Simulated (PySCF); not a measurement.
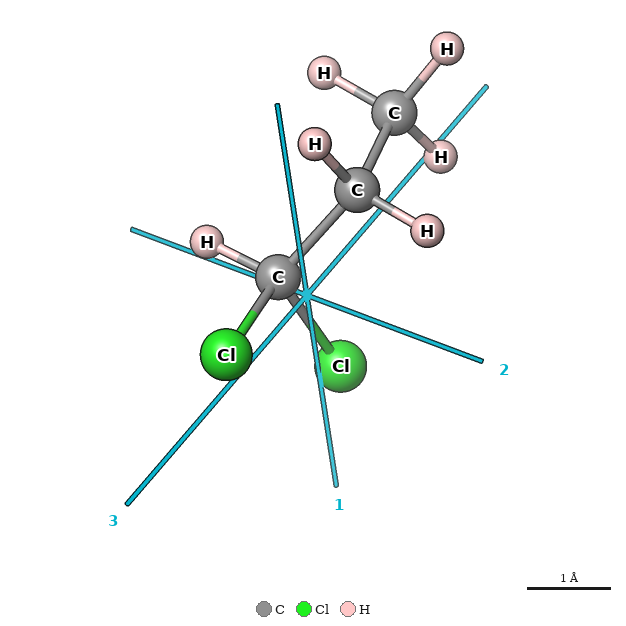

The three principal axes of inertia are drawn and numbered. Depth is shown by fading: the farther an atom, the more it takes the colour of the background. Computed geometry: PBE0-D3(BJ)/def2-TZVP optimisation. No frequency run is at hand to confirm it as a minimum. Masses are those of the most abundant isotopes; constants are for the rigid equilibrium geometry.

Question: Which line is the a axis (least moment of inertia), which b and which c?

Answer: a is line 3, b is line 1, c is line 2; the moments are 136, 216, 335 u Å².

Question: Classify the rotor and give the rotational constants (MHz).

Answer: An asymmetric top (C1): A = 3704, B = 2338, C = 1509 MHz. Ray's parameter κ is −0.24, nearer the prolate limit.

Timing: the PBE0-D3(BJ)/def2-TZVP geometry optimisation behind this (11 atoms in its input) took 64 s of wall time on one thread of AMD EPYC 9R45, with a peak memory of 0.93 GiB. The host was shared with other jobs, which can slow a run.
